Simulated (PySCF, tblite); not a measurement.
# VH2O4−: changes of charge

Aim: compute the changes of charge of VH2O4− (`[O]=[V-](=[O])([OH])[OH]`).

Computed with tblite 0.8.0 and PySCF 2.14.0 and routines of our own; the level stands in each step. Atoms count from 0.

## 1. The system as given

7 atoms, charge -1, multiplicity 1; geometry from: start built from the parent or by distance geometry.

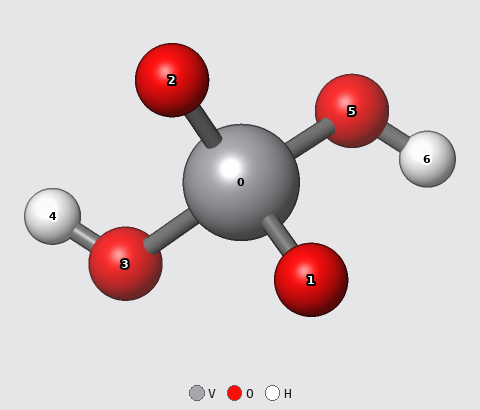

The starting geometry (vanadium grey, oxygen red, hydrogen white); sticks join atoms by distance alone.

## 2. Optimising the geometry with GFN2-xTB

What the job is given:

```
{"job": {"kind": "relax", "xc": "GFN2-xTB", "basis": "xTB"}, "charge": -1, "multiplicity": 1}
V      0.316000     0.063000     0.200000
O      0.300000     0.045900     1.725200
O      1.696600     0.409200    -0.391200
O     -0.842800     1.294400    -0.359800
H     -0.570400     1.720800    -1.134800
O     -0.205000    -1.511700    -0.370300
H     -0.687600    -2.011800     0.276700
```

Started as:

```bash
$ OMP_NUM_THREADS=1 python redox_run.py task.json out
```

This one command runs all jobs of the session in turn.

Output:

```text
step      E/eV     max force
  0    -530.48492    1.936
  1    -530.52086    0.799
  2    -530.52907    0.192
  3    -530.52989    0.102
  4    -530.53049    0.101
  5    -530.53092    0.075
  6    -530.53106    0.046
  7    -530.53122    0.057
  8    -530.53132    0.051
  9    -530.53136    0.024
 10    -530.53138    0.018
 11    -530.53140    0.015
 12    -530.53141    0.015
 13    -530.53142    0.008
```

Step by step:

| step | energy from step 0 (eV) | largest force (eV/Å) |
| --- | --- | --- |
| 0 | 0.0000 | 1.9360 |
| 1 | -0.0359 | 0.7989 |
| 2 | -0.0442 | 0.1921 |
| 3 | -0.0450 | 0.1023 |
| 4 | -0.0456 | 0.1012 |
| 5 | -0.0460 | 0.0750 |
| 6 | -0.0461 | 0.0462 |
| 7 | -0.0463 | 0.0569 |
| 8 | -0.0464 | 0.0508 |
| 9 | -0.0464 | 0.0241 |
| 10 | -0.0465 | 0.0176 |
| 11 | -0.0465 | 0.0149 |
| 12 | -0.0465 | 0.0153 |
| 13 | -0.0465 | 0.0077 |

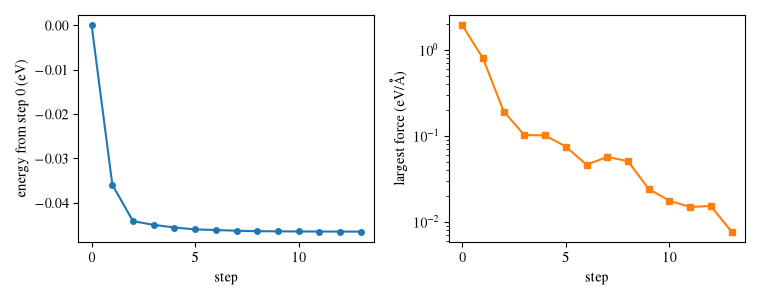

Energy and largest force along the relaxation.

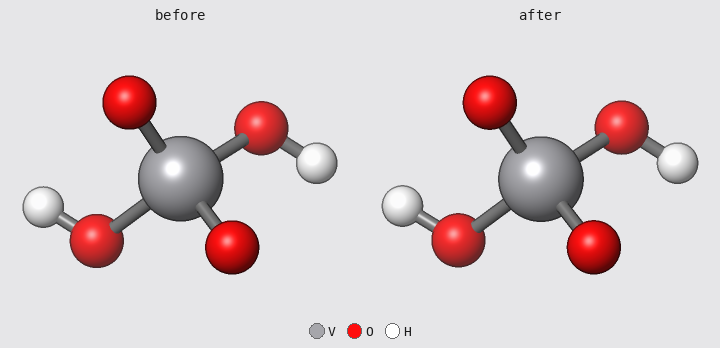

Before and after, at one scale.

Distances of close pairs at the start and the end, largest changes first:

| bond | before (Å) | after (Å) | change (Å) |
| --- | --- | --- | --- |
| O3–H4 | 0.926 | 0.961 | +0.035 |
| V0–O3 | 1.781 | 1.749 | -0.032 |
| V0–O1 | 1.525 | 1.543 | +0.018 |
| O5–H6 | 0.950 | 0.961 | +0.011 |
| V0–H4 | 2.306 | 2.311 | +0.006 |
| V0–O5 | 1.754 | 1.750 | -0.004 |
| V0–H6 | 2.306 | 2.310 | +0.004 |
| V0–O2 | 1.541 | 1.543 | +0.002 |

The next job starts from the end point, and lists it.

## 3. Infrared spectrum with GFN2-xTB

What the job is given:

```
{"job": {"kind": "ir", "xc": "GFN2-xTB", "basis": "xTB"}, "charge": -1, "multiplicity": 1}
V      0.301460     0.069764     0.197858
O      0.305775     0.036648     1.740844
O      1.684028     0.411918    -0.396483
O     -0.834472     1.281468    -0.350363
H     -0.563777     1.732946    -1.154214
O     -0.194501    -1.509159    -0.370526
H     -0.691846    -2.013766     0.278719
```

Output:

```text
mode    cm-1     km/mol
  1     173.6      7.53
  2     225.8     23.22
  3     228.7     27.69
  4     249.8    116.40
  5     274.7      3.37
  6     287.3    100.73
  7     344.3    128.75
  8     446.1    243.23
  9     469.1     98.59
 10     556.9     79.71
 11     570.4     44.37
 12     880.6     52.13
 13     967.7    111.10
 14    3588.3      6.64
 15    3591.9      8.63
ZPE 76.892  H(298)-E 98.261  G(298)-E -1.292 kJ/mol  S 333.90 J/(mol K)
```

Which atoms move in the most intense modes:

| cm⁻¹ | km/mol | atoms |
| --- | --- | --- |
| 250 | 116.4 | V0 25 %, O2 24 %, O1 23 % |
| 287 | 100.7 | H6 32 %, H4 31 %, O5 10 % |
| 344 | 128.8 | O1 18 %, O2 18 %, H6 17 %, H4 16 % |
| 446 | 243.2 | O5 37 %, O3 36 %, V0 21 % |
| 469 | 98.6 | O3 40 %, O5 39 %, V0 16 % |
| 557 | 79.7 | H4 49 %, H6 38 % |
| 881 | 52.1 | O2 41 %, O1 41 %, V0 17 % |
| 968 | 111.1 | O2 34 %, O1 34 %, V0 32 % |

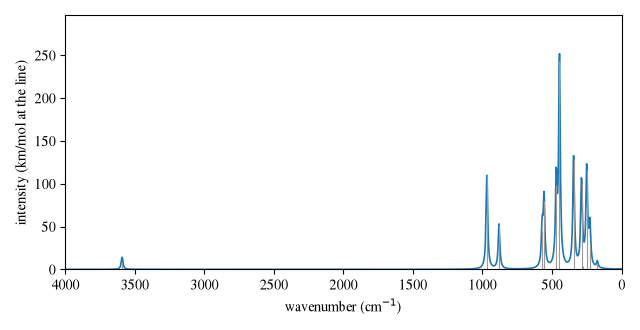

The infrared spectrum from these modes, unscaled. Lines are broadened to a width of 14 cm⁻¹ (Lorentzian).

## 4. Geometry optimisation at PBE-D3(BJ)/ma-def2-SVP

The job, as its differences from that of step 3:

```diff
@@ -1,2 +1,2 @@
-{"job": {"kind": "ir", "xc": "GFN2-xTB", "basis": "xTB"}, "charge": -1, "multiplicity": 1}
+{"job": {"xc": "PBE", "basis": "ma-def2-SVP", "d3": "d3bj", "grid": 1, "kind": "geom"}, "charge": -1, "multiplicity": 1}
 V      0.301460     0.069764     0.197858
```

Output:

```text
step   0  E = -1245.50487358  max force = 0.109430
step   1  E = -1245.53421356  max force = 0.015720
step   2  E = -1245.53518559  max force = 0.002691
step   3  E = -1245.53524109  max force = 0.000880
step   4  E = -1245.53524322  max force = 0.000176
optimisation converged
```

Wall time 19 s (1 thread of AMD EPYC 9R45, shared host); peak memory 0.47 GiB.

Step by step:

| step | energy from step 0 (eV) | largest force component (eV/Å) |
| --- | --- | --- |
| 0 | 0.0000 | 5.6271 |
| 1 | -0.7984 | 0.8084 |
| 2 | -0.8248 | 0.1384 |
| 3 | -0.8263 | 0.0453 |
| 4 | -0.8264 | 0.0091 |

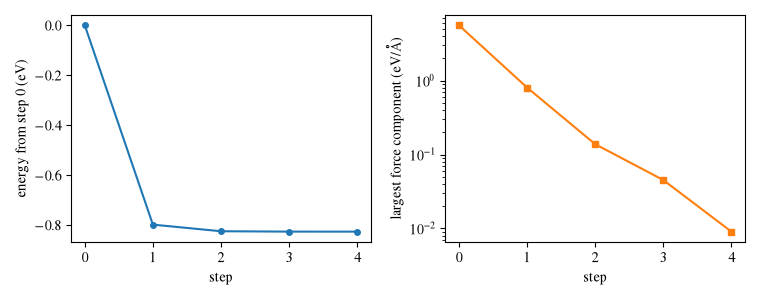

Energy and force, step by step.

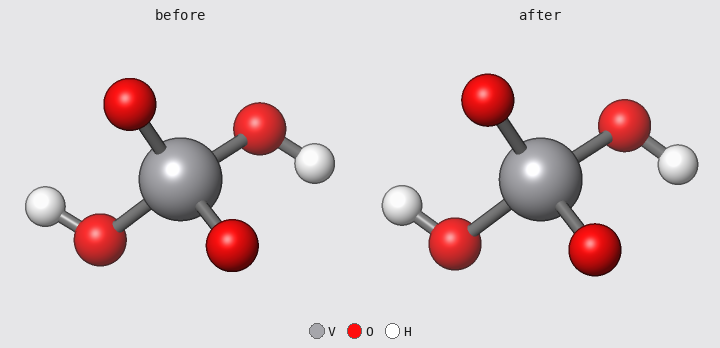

Before and after, at one scale.

Close pairs (by a distance rule), those that changed most:

| bond | before (Å) | after (Å) | change (Å) |
| --- | --- | --- | --- |
| V0–O3 | 1.749 | 1.869 | +0.119 |
| V0–O5 | 1.750 | 1.868 | +0.118 |
| V0–O2 | 1.543 | 1.632 | +0.089 |
| V0–O1 | 1.543 | 1.632 | +0.089 |
| V0–H6 | 2.310 | 2.371 | +0.062 |
| V0–H4 | 2.311 | 2.368 | +0.057 |
| O3–H4 | 0.961 | 0.974 | +0.013 |
| O5–H6 | 0.961 | 0.974 | +0.013 |

The final coordinates are the input of the step that follows.

| at the end point | value |
| --- | --- |
| point group (found at 0.08 Å tolerance) | C2 |
| rotational constants (GHz, main isotopes) | 4.014, 3.571, 3.418 |

## 5. Single point (VH2O4−): r2SCAN-D3(BJ)/ma-def2-SVP

Geometry: PBE-D3(BJ)/ma-def2-SVP.

What the job is given:

```
{"job": {"kind": "sp", "xc": "r2SCAN", "basis": "ma-def2-SVP", "d3": "d3bj", "grid": 3}, "charge": -1, "multiplicity": 1}
V      0.315194     0.072671     0.209665
O      0.319334     0.046064     1.841405
O      1.783365     0.427100    -0.409259
O     -0.900142     1.363636    -0.380002
H     -0.557670     1.764664    -1.199236
O     -0.222845    -1.606152    -0.407883
H     -0.728029    -2.054970     0.293988
```

Output:

```text
coarse grid: 33224 points
cycle   1  E = -1245.4106085959  dE =  2.039e-01  |g| = 1.565e+00  |ddm| = 5.388e+00
cycle   2  E = -1231.3808281386  dE =  1.403e+01  |g| = 8.033e+00  |ddm| = 1.683e+01
cycle   3  E = -1245.3439294921  dE = -1.396e+01  |g| = 1.535e+00  |ddm| = 1.810e+01
cycle   4  E = -1245.6778899514  dE = -3.340e-01  |g| = 1.054e+00  |ddm| = 3.749e+00
cycle   5  E = -1245.8087380775  dE = -1.308e-01  |g| = 5.936e-01  |ddm| = 4.967e-01
cycle   6  E = -1245.8358024344  dE = -2.706e-02  |g| = 4.415e-01  |ddm| = 5.909e-01
cycle   7  E = -1245.8691883348  dE = -3.339e-02  |g| = 5.878e-02  |ddm| = 2.565e-01
cycle   8  E = -1245.8697556768  dE = -5.673e-04  |g| = 1.567e-02  |ddm| = 8.300e-02
cycle   9  E = -1245.8697603225  dE = -4.646e-06  |g| = 1.470e-02  |ddm| = 1.837e-02
cycle  10  E = -1245.8698045138  dE = -4.419e-05  |g| = 2.001e-03  |ddm| = 1.061e-02
cycle  11  E = -1245.8698051988  dE = -6.849e-07  |g| = 7.943e-04  |ddm| = 3.214e-03
final grid: 96848 points
cycle  12  E = -1245.8698976364  dE =  3.254e-06  |g| = 5.356e-03  |ddm| = 1.232e-02
cycle  13  E = -1245.8697859933  dE =  1.116e-04  |g| = 2.571e-02  |ddm| = 2.131e-02
cycle  14  E = -1245.8698932246  dE = -1.072e-04  |g| = 6.954e-03  |ddm| = 3.190e-02
cycle  15  E = -1245.8699024956  dE = -9.271e-06  |g| = 1.163e-03  |ddm| = 1.075e-02
cycle  16  E = -1245.8699027904  dE = -2.948e-07  |g| = 1.442e-04  |ddm| = 1.856e-03
cycle  17  E = -1245.8699027934  dE = -3.009e-09  |g| = 8.335e-05  |ddm| = 1.601e-04
converged SCF energy = -1245.8699027934
```

Wall time 7.2 s (1 thread of AMD EPYC 9R45, shared host); peak memory 0.46 GiB.

## 6. Single point (VH₂O₄ (-2) (doublet)): r2SCAN-D3(BJ)/ma-def2-SVP

Geometry: PBE-D3(BJ)/ma-def2-SVP, that of another charge or spin state.

The job, as its differences from that of step 5:

```diff
@@ -1,2 +1,2 @@
-{"job": {"kind": "sp", "xc": "r2SCAN", "basis": "ma-def2-SVP", "d3": "d3bj", "grid": 3}, "charge": -1, "multiplicity": 1}
+{"job": {"kind": "sp", "xc": "r2SCAN", "basis": "ma-def2-SVP", "d3": "d3bj", "grid": 3}, "charge": -2, "multiplicity": 2}
 V      0.315194     0.072671     0.209665
```

Output:

```text
final grid: 96848 points
cycle   1  E = -1244.0647907598  dE =  1.468e+00  |g| = 1.487e+00  |ddm| = 1.913e+01
cycle   2  E = -1222.8683779509  dE =  2.120e+01  |g| = 5.526e+00  |ddm| = 4.183e+01
cycle   3  E = -1238.1793583724  dE = -1.531e+01  |g| = 4.704e+00  |ddm| = 3.799e+01
cycle   4  E = -1239.7746467505  dE = -1.595e+00  |g| = 3.923e+00  |ddm| = 3.127e+00
cycle   5  E = -1242.3375619522  dE = -2.563e+00  |g| = 3.206e+00  |ddm| = 2.139e+00
cycle   6  E = -1242.2438328510  dE =  9.373e-02  |g| = 3.265e+00  |ddm| = 2.684e-01
cycle   7  E = -1242.2441545705  dE = -3.217e-04  |g| = 3.265e+00  |ddm| = 7.668e-04
cycle   8  E = -1242.1751255229  dE =  6.903e-02  |g| = 3.298e+00  |ddm| = 7.094e-02
cycle   9  E = -1242.4659493198  dE = -2.908e-01  |g| = 3.117e+00  |ddm| = 2.362e+00
cycle  10  E = -1233.7645577566  dE =  8.701e+00  |g| = 3.740e+00  |ddm| = 6.855e+01
cycle  11  E = -1244.9625864807  dE = -1.120e+01  |g| = 1.242e+00  |ddm| = 7.026e+01
cycle  12  E = -1245.3149264200  dE = -3.523e-01  |g| = 1.167e+00  |ddm| = 1.093e+01
cycle  13  E = -1245.6490494955  dE = -3.341e-01  |g| = 5.476e-01  |ddm| = 1.043e+00
cycle  14  E = -1245.7655118498  dE = -1.165e-01  |g| = 1.237e-01  |ddm| = 4.949e-01
cycle  15  E = -1245.7707204653  dE = -5.209e-03  |g| = 6.887e-02  |ddm| = 2.577e-01
cycle  16  E = -1245.7721739235  dE = -1.453e-03  |g| = 4.046e-02  |ddm| = 9.483e-02
cycle  17  E = -1245.7729904692  dE = -8.165e-04  |g| = 8.039e-03  |ddm| = 9.029e-02
cycle  18  E = -1245.7730462105  dE = -5.574e-05  |g| = 5.280e-03  |ddm| = 3.830e-02
cycle  19  E = -1245.7730689736  dE = -2.276e-05  |g| = 1.764e-03  |ddm| = 1.520e-02
cycle  20  E = -1245.7730771524  dE = -8.179e-06  |g| = 8.389e-04  |ddm| = 1.220e-02
cycle  21  E = -1245.7730778683  dE = -7.158e-07  |g| = 7.088e-04  |ddm| = 3.677e-03
cycle  22  E = -1245.7730779060  dE = -3.770e-08  |g| = 7.765e-04  |ddm| = 2.928e-03
cycle  23  E = -1245.7730781353  dE = -2.293e-07  |g| = 7.299e-05  |ddm| = 1.318e-03
cycle  24  E = -1245.7730781378  dE = -2.466e-09  |g| = 5.423e-05  |ddm| = 1.945e-04
converged SCF energy = -1245.7730781378
```

Wall time 58 s (1 thread of AMD EPYC 9R45, shared host); peak memory 0.47 GiB.

## 7. Single point (VH₂O₄ (-2) (doublet)): r2SCAN-D3(BJ)/ma-def2-SVP in dimethylsulfoxide

Geometry: PBE-D3(BJ)/ma-def2-SVP, that of another charge or spin state.

The job, as its differences from that of step 6:

```diff
@@ -1,2 +1,2 @@
-{"job": {"kind": "sp", "xc": "r2SCAN", "basis": "ma-def2-SVP", "d3": "d3bj", "grid": 3}, "charge": -2, "multiplicity": 2}
+{"job": {"kind": "sp", "xc": "r2SCAN", "basis": "ma-def2-SVP", "d3": "d3bj", "grid": 3, "solvent": "dimethylsulfoxide"}, "charge": -2, "multiplicity": 2}
 V      0.315194     0.072671     0.209665
```

Output:

```text
final grid: 96848 points
cycle   1  E = -1244.7836046000  dE =  1.115e+00  |g| = 1.335e+00  |ddm| = 4.696e+00
cycle   2  E = -1223.5656765766  dE =  2.122e+01  |g| = 5.462e+00  |ddm| = 3.087e+01
cycle   3  E = -1242.5506294055  dE = -1.898e+01  |g| = 3.231e+00  |ddm| = 2.592e+01
cycle   4  E = -1242.8644142841  dE = -3.138e-01  |g| = 3.203e+00  |ddm| = 2.982e+00
cycle   5  E = -1242.3229267692  dE =  5.415e-01  |g| = 3.473e+00  |ddm| = 1.453e+00
cycle   6  E = -1243.1717048987  dE = -8.488e-01  |g| = 3.040e+00  |ddm| = 4.884e-01
cycle   7  E = -1245.0790457553  dE = -1.907e+00  |g| = 1.662e+00  |ddm| = 2.216e+00
cycle   8  E = -1245.8950872714  dE = -8.160e-01  |g| = 5.575e-01  |ddm| = 1.329e+00
cycle   9  E = -1246.0125954190  dE = -1.175e-01  |g| = 1.932e-01  |ddm| = 1.094e+00
cycle  10  E = -1246.0211318792  dE = -8.536e-03  |g| = 1.181e-01  |ddm| = 2.776e-01
cycle  11  E = -1246.0266776809  dE = -5.546e-03  |g| = 1.448e-02  |ddm| = 1.265e-01
cycle  12  E = -1246.0267671778  dE = -8.950e-05  |g| = 6.557e-03  |ddm| = 4.420e-02
cycle  13  E = -1246.0267911749  dE = -2.400e-05  |g| = 1.311e-03  |ddm| = 1.342e-02
cycle  14  E = -1246.0267933778  dE = -2.203e-06  |g| = 1.380e-03  |ddm| = 6.445e-03
cycle  15  E = -1246.0267948219  dE = -1.444e-06  |g| = 8.420e-04  |ddm| = 4.543e-03
cycle  16  E = -1246.0267956410  dE = -8.191e-07  |g| = 3.678e-04  |ddm| = 3.908e-03
cycle  17  E = -1246.0267962136  dE = -5.727e-07  |g| = 2.781e-04  |ddm| = 4.485e-03
cycle  18  E = -1246.0267968436  dE = -6.300e-07  |g| = 2.277e-04  |ddm| = 7.523e-03
cycle  19  E = -1246.0267970692  dE = -2.256e-07  |g| = 1.422e-04  |ddm| = 5.490e-03
cycle  20  E = -1246.0267971083  dE = -3.903e-08  |g| = 5.376e-05  |ddm| = 2.514e-03
cycle  21  E = -1246.0267971096  dE = -1.331e-09  |g| = 5.741e-05  |ddm| = 4.597e-04
converged SCF energy = -1246.0267971096
```

It took 12 s on 1 thread of AMD EPYC 9R45, shared host; peak memory 0.54 GiB.

## 8. Single point (VH2O4−): r2SCAN-D3(BJ)/ma-def2-SVP in dimethylsulfoxide

Geometry: PBE-D3(BJ)/ma-def2-SVP.

What the job is given:

```
{"job": {"kind": "sp", "xc": "r2SCAN", "basis": "ma-def2-SVP", "d3": "d3bj", "grid": 3, "solvent": "dimethylsulfoxide"}, "charge": -1, "multiplicity": 1}
V      0.315194     0.072671     0.209665
O      0.319334     0.046064     1.841405
O      1.783365     0.427100    -0.409259
O     -0.900142     1.363636    -0.380002
H     -0.557670     1.764664    -1.199236
O     -0.222845    -1.606152    -0.407883
H     -0.728029    -2.054970     0.293988
```

Output:

```text
final grid: 96848 points
cycle   1  E = -1245.9680212550  dE = -4.995e-04  |g| = 1.001e-01  |ddm| = 4.151e-01
cycle   2  E = -1245.9026905889  dE =  6.533e-02  |g| = 6.276e-01  |ddm| = 5.323e-01
cycle   3  E = -1245.9690098857  dE = -6.632e-02  |g| = 6.348e-02  |ddm| = 6.188e-01
cycle   4  E = -1245.9698591019  dE = -8.492e-04  |g| = 2.523e-02  |ddm| = 1.702e-01
cycle   5  E = -1245.9699627789  dE = -1.037e-04  |g| = 8.534e-03  |ddm| = 1.613e-02
cycle   6  E = -1245.9699770811  dE = -1.430e-05  |g| = 1.266e-03  |ddm| = 1.347e-02
cycle   7  E = -1245.9699770401  dE =  4.101e-08  |g| = 1.319e-03  |ddm| = 1.716e-03
cycle   8  E = -1245.9699773980  dE = -3.579e-07  |g| = 2.573e-04  |ddm| = 9.856e-04
cycle   9  E = -1245.9699774100  dE = -1.192e-08  |g| = 3.960e-05  |ddm| = 2.887e-04
cycle  10  E = -1245.9699774101  dE = -1.637e-10  |g| = 2.631e-05  |ddm| = 5.407e-05
converged SCF energy = -1245.9699774101
```

Wall time 3.6 s (1 thread of AMD EPYC 9R45, shared host); peak memory 0.55 GiB.

(Part 1 of 2 ends here.)
